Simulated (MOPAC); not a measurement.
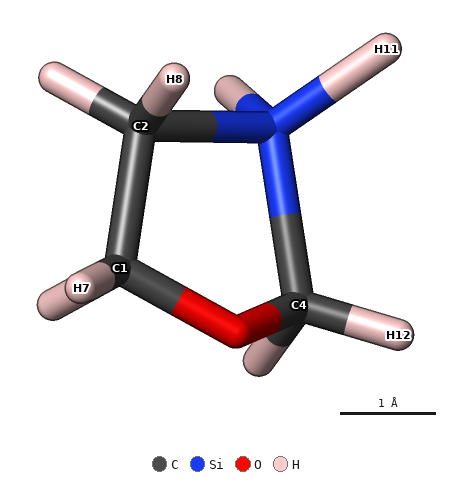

Fig. 1: The input geometry (stick view, seen at a tilt; atoms are numbered from 1 in the order of the input). Bond lengths as drawn: C–C 1.54 Å, C–H 1.08 to 1.12 Å, C–O 1.40 to 1.42 Å, C–Si 1.87 to 1.91 Å and H–Si 1.50 to 1.51 Å.

# Geometry relaxation, with input and output: C3H8OSi (part 1 of 4)

C3H8OSi, computed with MNDOD, closed shell (MOPAC 23.2.5).

The atoms were displaced at random from an optimised geometry.

**The program's output**
```
MOPAC v23.2.5
MNDOD CALCULATION RESULTS

 *  MNDOD      - The MNDOD Hamiltonian to be used
 *  EF         - USE EF ROUTINE FOR MINIMUM SEARCH
 *  THREADS=1  - MULTI-THREADING NOT USED
 *  CYCLES=    - DO A MAXIMUM OF 300 STEPS
 *  GNORM      - EXIT WHEN GRADIENT NORM DROPS BELOW 0.020
 *  AUX        - OUTPUT AUXILIARY INFORMATION
 *  DISP       - PRINT DISPERSION AND HYDROGEN BOND ENERGIES
 *  BONDS      - FINAL BOND-ORDER MATRIX TO BE PRINTED
 *  MULLIK     - THE MULLIKEN ANALYSIS TO BE PERFORMED
MNDOD MULLIK GNORM=0.02 CYCLES=300 BONDS EF DISP THREADS=1 AUX(PRECISION=6)
 optimise of C3H8OSi

   ATOM   CHEMICAL          X               Y               Z
  NUMBER   SYMBOL      (ANGSTROMS)     (ANGSTROMS)     (ANGSTROMS)

     1       C         -1.06471600  *   0.83542400  *  -0.14410700  *
     2       C         -0.66747000  *  -0.02784100  *   1.07039800  *
     3      Si          0.95008300  *  -0.78073700  *   0.51320200  *
     4       C          0.71504900  *  -0.14490200  *  -1.27085100  *
     5       O         -0.65785200  *   0.19725400  *  -1.32324400  *
     6       H         -0.55885000  *   1.82156200  *  -0.04605800  *
     7       H         -2.12820200  *   0.99634200  *  -0.22730100  *
     8       H         -1.43874500  *  -0.82790900  *   1.22266000  *
     9       H         -0.61570700  *   0.55399200  *   1.98965700  *
    10       H          2.15089800  *  -0.22371400  *   1.21103700  *
    11       H          0.98203100  *  -2.28790200  *   0.59363200  *
    12       H          0.92792500  *  -0.86586100  *  -2.06192500  *
    13       H          1.37982800  *   0.73927000  *  -1.47163500  *

          CARTESIAN COORDINATES

    NO.       ATOM           X           Y           Z

     1         C         -1.0647      0.8354     -0.1441
     2         C         -0.6675     -0.0278      1.0704
     3        Si          0.9501     -0.7807      0.5132
     4         C          0.7150     -0.1449     -1.2709
     5         O         -0.6579      0.1973     -1.3232
     6         H         -0.5589      1.8216     -0.0461
     7         H         -2.1282      0.9963     -0.2273
     8         H         -1.4387     -0.8279      1.2227
     9         H         -0.6157      0.5540      1.9897
    10         H          2.1509     -0.2237      1.2110
    11         H          0.9820     -2.2879      0.5936
    12         H          0.9279     -0.8659     -2.0619
    13         H          1.3798      0.7393     -1.4716

           Empirical Formula: C3 H8 O Si  =    13 atoms

      MOLECULAR POINT GROUP   :   C1

      RHF CALCULATION, NO. OF DOUBLY OCCUPIED LEVELS = 15

          Geometry optimization using EF

          DIAGONAL MATRIX USED AS START HESSIAN
```

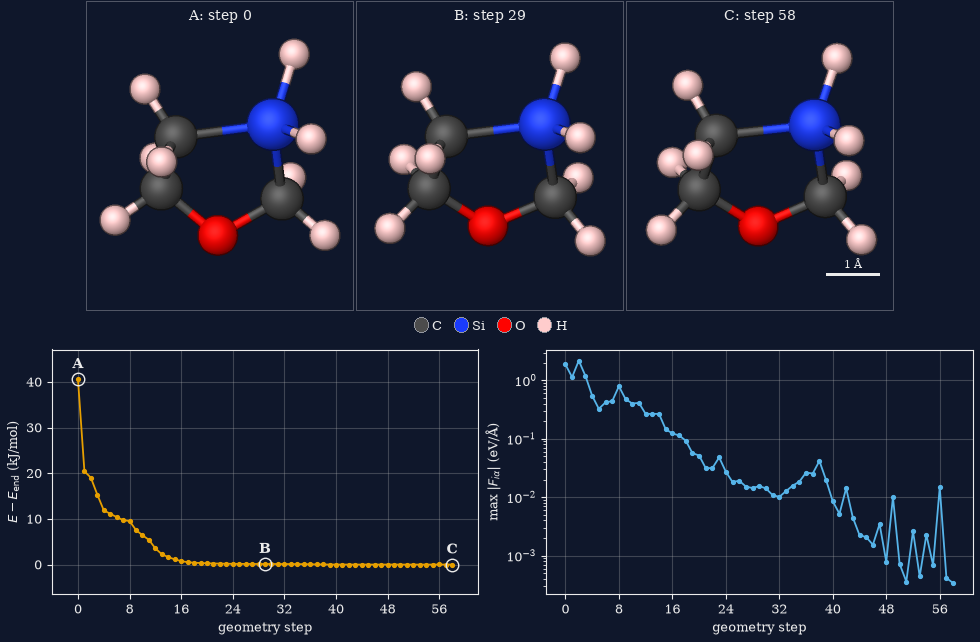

Fig. 2: Frames of the relaxation (ball-and-stick view, seen at a tilt) above the curves, on which the letters mark them (steps are counted from 0).

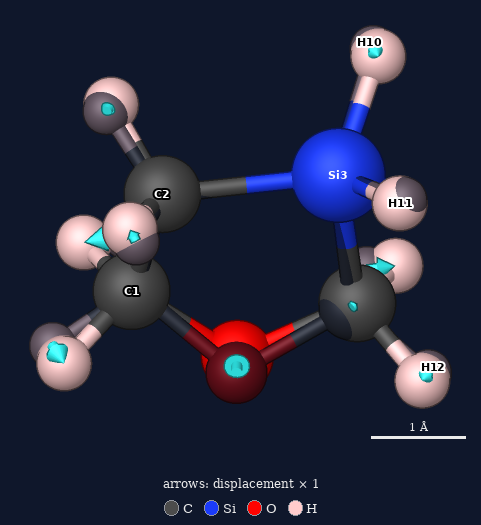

Fig. 3: Start (faint) and end (solid) with the displacements as teal arrows, at true length (ball-and-stick view, seen at a tilt). The two geometries are laid on each other by the best rigid fit. The atom that moves furthest after the best rigid fit is H6 (0.45 Å). By element the largest moves are H 0.45 Å, O 0.41 Å, C 0.09 Å, Si 0.05 Å. Distances before and after: Si3–H11 1.510 → 1.411 Å, Si3–H10 1.496 → 1.411 Å, C1–H7 1.079 → 1.121 Å, C2–H9 1.089 → 1.115 Å. Among the angles that change: C1–O5–C4 111.1° → 117.9°, C2–C1–O5 109.5° → 114.2°, Si3–C4–O5 103.6° → 107.4°. Over 58 geometry steps the energy falls by 40.6 kJ/mol. Largest force component: 1.9 eV/Å at the start, 0.00034 eV/Å at the end. (Atoms are counted from 1 in the order of the input.)

```
 CYCLE:     1 TIME:   0.008 TIME LEFT:  2.00D  GRAD.:   108.008 HEAT: -38.84704
 CYCLE:     2 TIME:   0.016 TIME LEFT:  2.00D  GRAD.:    59.884 HEAT: -43.66636
 CYCLE:     3 TIME:   0.016 TIME LEFT:  2.00D  GRAD.:    79.976 HEAT: -44.00312
 CYCLE:     4 TIME:   0.008 TIME LEFT:  2.00D  GRAD.:    57.775 HEAT: -44.89060
 CYCLE:     5 TIME:   0.016 TIME LEFT:  2.00D  GRAD.:    25.257 HEAT: -45.70812
 CYCLE:     6 TIME:   0.008 TIME LEFT:  2.00D  GRAD.:    20.045 HEAT: -45.89155
 CYCLE:     7 TIME:   0.008 TIME LEFT:  2.00D  GRAD.:    21.199 HEAT: -46.06340
 CYCLE:     8 TIME:   0.008 TIME LEFT:  2.00D  GRAD.:    23.438 HEAT: -46.22179
 CYCLE:     9 TIME:   0.000 TIME LEFT:  2.00D  GRAD.:    38.490 HEAT: -46.27304
 CYCLE:    10 TIME:   0.008 TIME LEFT:  2.00D  GRAD.:    21.200 HEAT: -46.74325
 CYCLE:    11 TIME:   0.008 TIME LEFT:  2.00D  GRAD.:    20.032 HEAT: -47.01480
 CYCLE:    12 TIME:   0.008 TIME LEFT:  2.00D  GRAD.:    25.605 HEAT: -47.25530
 CYCLE:    13 TIME:   0.000 TIME LEFT:  2.00D  GRAD.:    12.847 HEAT: -47.70206
 CYCLE:    14 TIME:   0.008 TIME LEFT:  2.00D  GRAD.:    13.449 HEAT: -48.01067
 CYCLE:    15 TIME:   0.008 TIME LEFT:  2.00D  GRAD.:    12.631 HEAT: -48.15634
 CYCLE:    16 TIME:   0.008 TIME LEFT:  2.00D  GRAD.:     7.648 HEAT: -48.27835
 CYCLE:    17 TIME:   0.008 TIME LEFT:  2.00D  GRAD.:     7.630 HEAT: -48.36647
 CYCLE:    18 TIME:   0.000 TIME LEFT:  2.00D  GRAD.:     6.183 HEAT: -48.42434
 CYCLE:    19 TIME:   0.008 TIME LEFT:  2.00D  GRAD.:     4.788 HEAT: -48.45236
 CYCLE:    20 TIME:   0.008 TIME LEFT:  2.00D  GRAD.:     3.091 HEAT: -48.46809
 CYCLE:    21 TIME:   0.000 TIME LEFT:  2.00D  GRAD.:     3.088 HEAT: -48.48071
 CYCLE:    22 TIME:   0.008 TIME LEFT:  2.00D  GRAD.:     2.046 HEAT: -48.49360
 CYCLE:    23 TIME:   0.008 TIME LEFT:  2.00D  GRAD.:     2.375 HEAT: -48.49906
 CYCLE:    24 TIME:   0.000 TIME LEFT:  2.00D  GRAD.:     2.176 HEAT: -48.50576
 CYCLE:    25 TIME:   0.008 TIME LEFT:  2.00D  GRAD.:     1.656 HEAT: -48.51023
 CYCLE:    26 TIME:   0.008 TIME LEFT:  2.00D  GRAD.:     1.103 HEAT: -48.51379
 CYCLE:    27 TIME:   0.008 TIME LEFT:  2.00D  GRAD.:     0.996 HEAT: -48.51578
 CYCLE:    28 TIME:   0.000 TIME LEFT:  2.00D  GRAD.:     0.867 HEAT: -48.51811
 CYCLE:    29 TIME:   0.008 TIME LEFT:  2.00D  GRAD.:     0.723 HEAT: -48.51917
 CYCLE:    30 TIME:   0.008 TIME LEFT:  2.00D  GRAD.:     0.651 HEAT: -48.52003
 CYCLE:    31 TIME:   0.000 TIME LEFT:  2.00D  GRAD.:     0.630 HEAT: -48.52070
 CYCLE:    32 TIME:   0.008 TIME LEFT:  2.00D  GRAD.:     0.614 HEAT: -48.52149
 CYCLE:    33 TIME:   0.008 TIME LEFT:  2.00D  GRAD.:     0.607 HEAT: -48.52219
 CYCLE:    34 TIME:   0.000 TIME LEFT:  2.00D  GRAD.:     0.690 HEAT: -48.52308
 CYCLE:    35 TIME:   0.008 TIME LEFT:  2.00D  GRAD.:     0.955 HEAT: -48.52472
 CYCLE:    36 TIME:   0.008 TIME LEFT:  2.00D  GRAD.:     1.228 HEAT: -48.52694
 CYCLE:    37 TIME:   0.008 TIME LEFT:  2.00D  GRAD.:     1.726 HEAT: -48.53266
 CYCLE:    38 TIME:   0.000 TIME LEFT:  2.00D  GRAD.:     1.536 HEAT: -48.53723
 CYCLE:    39 TIME:   0.008 TIME LEFT:  2.00D  GRAD.:     2.262 HEAT: -48.54170
 CYCLE:    40 TIME:   0.008 TIME LEFT:  2.00D  GRAD.:     0.907 HEAT: -48.54666
 CYCLE:    41 TIME:   0.008 TIME LEFT:  2.00D  GRAD.:     0.420 HEAT: -48.54706
 CYCLE:    42 TIME:   0.000 TIME LEFT:  2.00D  GRAD.:     0.291 HEAT: -48.54773
 CYCLE:    43 TIME:   0.008 TIME LEFT:  2.00D  GRAD.:     0.808 HEAT: -48.54787
 CYCLE:    44 TIME:   0.008 TIME LEFT:  2.00D  GRAD.:     0.227 HEAT: -48.54849
 CYCLE:    45 TIME:   0.000 TIME LEFT:  2.00D  GRAD.:     0.129 HEAT: -48.54852
 CYCLE:    46 TIME:   0.008 TIME LEFT:  2.00D  GRAD.:     0.120 HEAT: -48.54862
 CYCLE:    47 TIME:   0.008 TIME LEFT:  2.00D  GRAD.:     0.083 HEAT: -48.54869
 CYCLE:    48 TIME:   0.000 TIME LEFT:  2.00D  GRAD.:     0.215 HEAT: -48.54868
 CYCLE:    49 TIME:   0.008 TIME LEFT:  2.00D  GRAD.:     0.045 HEAT: -48.54876
 CYCLE:    50 TIME:   0.008 TIME LEFT:  2.00D  GRAD.:     0.589 HEAT: -48.54613
 CYCLE:    51 TIME:   0.000 TIME LEFT:  2.00D  GRAD.:     0.054 HEAT: -48.54872
 CYCLE:    52 TIME:   0.008 TIME LEFT:  2.00D  GRAD.:     0.022 HEAT: -48.54874
 CYCLE:    53 TIME:   0.008 TIME LEFT:  2.00D  GRAD.:     0.169 HEAT: -48.54870
 CYCLE:    54 TIME:   0.000 TIME LEFT:  2.00D  GRAD.:     0.026 HEAT: -48.54875
 CYCLE:    55 TIME:   0.008 TIME LEFT:  2.00D  GRAD.:     0.157 HEAT: -48.54842
 CYCLE:    56 TIME:   0.008 TIME LEFT:  2.00D  GRAD.:     0.046 HEAT: -48.54869
 CYCLE:    57 TIME:   0.008 TIME LEFT:  2.00D  GRAD.:     1.012 HEAT: -48.54539
 CYCLE:    58 TIME:   0.000 TIME LEFT:  2.00D  GRAD.:     0.025 HEAT: -48.54876
 CYCLE:    59 TIME:   0.008 TIME LEFT:  2.00D  GRAD.:     0.017 HEAT: -48.54873

     GRADIENT =  0.01716 IS LESS THAN CUTOFF =  0.02000

 -------------------------------------------------------------------------------
 MNDOD MULLIK GNORM=0.02 CYCLES=300 BONDS EF DISP THREADS=1 AUX(PRECISION=6)
 optimise of C3H8OSi

     GEOMETRY OPTIMISED USING EIGENVECTOR FOLLOWING (EF).
     SCF FIELD WAS ACHIEVED

                              MNDOD CALCULATION

          FINAL HEAT OF FORMATION =        -48.54873 KCAL/MOL =    -203.12789 KJ/MOL

          TOTAL ENERGY            =     -20896.17039 KCAL/MOL = ELECTRONIC ENERGY + CORE-CORE REPULSION
          ENERGY OF ATOMS         =      20847.62166 KCAL/MOL
                              SUM =        -48.54873 KCAL/MOL
          DISPERSION ENERGY       =          0.00000 KCAL/MOL
                              SUM =        -48.54873 KCAL/MOL = FINAL HEAT OF FORMATION

          TOTAL ENERGY            =       -906.12594 EV
          ELECTRONIC ENERGY       =      -3253.32702 EV
          CORE-CORE REPULSION     =       2347.20108 EV
          COSMO AREA              =        127.79 SQUARE ANGSTROMS
          COSMO VOLUME            =        121.18 CUBIC ANGSTROMS

          GRADIENT NORM           =          0.01716          =       0.00476 PER ATOM
          IONIZATION POTENTIAL    =         10.872554 EV
          HOMO LUMO ENERGIES (EV) =        -10.873  1.885
          NO. OF FILLED LEVELS    =         15
          MOLECULAR WEIGHT        =         88.1811         POINT GROUP:  C1

          MOLECULAR DIMENSIONS (Angstroms)

            Atom       Atom       Distance
            H    10    H     7     4.69406
            H    12    H     9     4.52127
            H    11    H     6     3.34091

          SCF CALCULATIONS        =         64

          WALL-CLOCK TIME         =      0.391 SECONDS
          COMPUTATION TIME        =      0.323 SECONDS

   ATOM   CHEMICAL          X               Y               Z
  NUMBER   SYMBOL      (ANGSTROMS)     (ANGSTROMS)     (ANGSTROMS)

     1       C         -1.15628154  *   0.79205225  *  -0.14045221  *
     2       C         -0.64644586  *  -0.01456873  *   1.09773805  *
     3      Si          0.95985451  *  -0.82219115  *   0.51649760  *
     4       C          0.74452566  *  -0.19568597  *  -1.28262616  *
     5       O         -0.51041740  *   0.45981067  *  -1.35639998  *
     6       H         -1.03269951  *   1.89313856  *   0.04584656  *
     7       H         -2.25257645  *   0.61941191  *  -0.29601915  *
     8       H         -1.40546583  *  -0.77133645  *   1.41001480  *
     9       H         -0.50170337  *   0.66513960  *   1.97007558  *
    10       H          2.11783066  *  -0.31227777  *   1.14123323  *
    11       H          0.97016638  *  -2.22877987  *   0.62174125  *
    12       H          0.74741788  *  -1.02571027  *  -2.04185325  *
    13       H          1.55897385  *   0.51815412  *  -1.59261596  *

                             CARTESIAN COORDINATES

   1    C       -1.156281545     0.792052246    -0.140452210
   2    C       -0.646445859    -0.014568725     1.097738053
   3   Si        0.959854511    -0.822191153     0.516497603
   4    C        0.744525665    -0.195685971    -1.282626156
   5    O       -0.510417399     0.459810670    -1.356399984
   6    H       -1.032699507     1.893138556     0.045846565
   7    H       -2.252576450     0.619411908    -0.296019145
   8    H       -1.405465830    -0.771336453     1.410014797
   9    H       -0.501703371     0.665139595     1.970075581
  10    H        2.117830664    -0.312277770     1.141233225
  11    H        0.970166378    -2.228779875     0.621741245
  12    H        0.747417879    -1.025710271    -2.041853249
  13    H        1.558973853     0.518154116    -1.592615960

           Empirical Formula: C3 H8 O Si  =    13 atoms

      MOLECULAR POINT GROUP   :   C1

                  EIGENVALUES
 -43.60265 -33.89086 -28.67920 -23.41813 -18.41634 -16.82041 -16.52352 -16.16521
 -14.89970 -14.12073 -13.03856 -13.02678 -12.39400 -11.43462 -10.87255   1.88502
   1.97254   2.41286   2.68545   3.31173   3.60318   3.82030   3.98709   4.15943
   4.47302   4.65705   4.89246   6.47908  12.25660  12.80904  13.16952  13.21509
  14.13329

              NET ATOMIC CHARGES AND DIPOLE CONTRIBUTIONS

  ATOM NO.   TYPE          CHARGE      No. of ELECS.   s-Pop       p-Pop       d-Pop
    1          C           0.186882        3.8131     1.21738     2.59574
    2          C          -0.331603        4.3316     1.26395     3.06766
    3         Si           0.892286        3.1077     1.02709     1.80656     0.27406
    4          C          -0.108033        4.1080     1.26863     2.83940
    5          O          -0.311534        6.3115     1.82426     4.48727
    6          H          -0.000244        1.0002     1.00024
    7          H           0.018447        0.9816     0.98155
    8          H           0.051044        0.9490     0.94896
    9          H           0.050651        0.9493     0.94935
   10          H          -0.254826        1.2548     1.25483
   11          H          -0.253147        1.2531     1.25315
   12          H           0.036551        0.9634     0.96345
   13          H           0.023524        0.9765     0.97648
 DIPOLE           X         Y         Z       TOTAL
 POINT-CHG.     0.353    -0.380     1.142     1.254
 HYBRID        -0.146     0.145     0.233     0.310
 SUM            0.207    -0.235     1.374     1.410

          ATOMIC ORBITAL ELECTRON POPULATIONS

     Atom    s        px        py        pz      x^2-y^2     xz        z^2       yz        xy
    1  C   1.21738   0.90015   0.90531   0.79028
    2  C   1.26395   1.10766   0.99844   0.96156
    3 Si   1.02709   0.60564   0.61421   0.58672   0.06472   0.05594   0.06789   0.04195   0.04356
    4  C   1.26863   0.81392   0.92347   1.10201
    5  O   1.82426   1.34435   1.77859   1.36433
    6  H   1.00024
    7  H   0.98155
    8  H   0.94896
    9  H   0.94935
   10  H   1.25483
   11  H   1.25315
   12  H   0.96345
   13  H   0.97648

          BONDING CONTRIBUTION OF EACH M.O.

  1.1283  1.6404  1.5930  1.6081  1.8432  1.7356  1.7378  1.7890  1.9767  1.9103
  1.9704  1.8383  1.9082  1.7781  0.9627 -2.2545 -1.4047 -1.5708 -1.5711 -1.8850
 -1.7482 -1.9792 -1.8908 -1.9085 -1.9215 -1.9982 -2.0450 -1.9109 -0.0837 -0.1567
 -0.3310 -0.3079 -0.4524

            (VALENCIES)   BOND ORDERS

     1  C     (3.875)     5  O 0.956     7  H 0.955     6  H 0.948     2  C 0.935     3 Si 0.049     4  C 0.011

     2  C     (3.880)     3 Si 0.965     9  H 0.954     8  H 0.952     1  C 0.935     5  O 0.020     4  C 0.015
                          6  H 0.011

     3 Si     (3.929)     2  C 0.965     4  C 0.939    11  H 0.901    10  H 0.900     5  O 0.059     1  C 0.049
                         13  H 0.029     8  H 0.028    12  H 0.027     9  H 0.027

     4  C     (3.817)     5  O 0.949    12  H 0.940     3 Si 0.939    13  H 0.935     2  C 0.015     1  C 0.011

     5  O     (2.057)     1  C 0.956     4  C 0.949     3 Si 0.059     6  H 0.021    13  H 0.020     2  C 0.020
                         12  H 0.013     7  H 0.012

     6  H     (1.000)     1  C 0.948     5  O 0.021     7  H 0.011     2  C 0.011

     7  H     (1.000)     1  C 0.955     5  O 0.012     6  H 0.011

     8  H     (0.997)     2  C 0.952     3 Si 0.028

     9  H     (0.997)     2  C 0.954     3 Si 0.027

    10  H     (0.935)     3 Si 0.900    11  H 0.012

    11  H     (0.936)     3 Si 0.901    10  H 0.012

    12  H     (0.999)     4  C 0.940     3 Si 0.027     5  O 0.013

    13  H     (0.999)     4  C 0.935     3 Si 0.029     5  O 0.020

           MULLIKEN POPULATION ANALYSIS

        MULLIKEN POPULATIONS AND CHARGES

      NO.  ATOM   POPULATION      CHARGE
        1    C     3.887954      0.112046
        2    C     4.649001     -0.649001
        3   Si     2.076428      1.923572
        4    C     4.378157     -0.378157
        5    O     6.377197     -0.377197
        6    H     0.975462      0.024538
        7    H     0.951657      0.048343
        8    H     0.947800      0.052200
        9    H     0.947247      0.052753
       10    H     1.436567     -0.436567
       11    H     1.434566     -0.434566
       12    H     0.961328      0.038672
       13    H     0.976637      0.023363

          Chemical-Potential Equalization

          Energy                    =                  NaN   kcal/mol
          Pot(1)                    =                  NaN   eV
          Dipole correction(1)      =                  NaN   au

 *                    *
 * JOB ENDED NORMALLY *
 *                    *

 TOTAL JOB TIME:             0.40 SECONDS

 == MOPAC DONE ==
```

**Trajectory as extended XYZ (Å, eV, eV/Å), 59 frames, from step=0 to step=58**
```
13
Properties=species:S:1:pos:R:3:forces:R:3 step=0 energy=-1.68457
C    -1.0647    0.8354   -0.1441    0.4776   0.2028   0.1945
C    -0.6675   -0.0278    1.0704   -0.4868  -0.9738   0.3426
Si    0.9501   -0.7807    0.5132    1.8778  -1.6811   1.0693
C     0.7150   -0.1449   -1.2709    0.4409   0.1896   0.3233
O    -0.6579    0.1973   -1.3232    0.2368   0.1316  -1.2279
H    -0.5588    1.8216   -0.0461   -0.0418   0.7530   0.0276
H    -2.1282    0.9963   -0.2273   -1.5546   0.3136   0.0405
H    -1.4387   -0.8279    1.2227    0.0109   0.0246   0.1832
H    -0.6157    0.5540    1.9897    0.0229   0.5212   0.7976
H     2.1509   -0.2237    1.2110   -1.2020  -0.6250  -0.7590
H     0.9820   -2.2879    0.5936    0.0484   1.7469  -0.0326
H     0.9279   -0.8659   -2.0619    0.1517  -0.8133  -0.8198
H     1.3798    0.7393   -1.4716    0.0182   0.2099  -0.1393
```
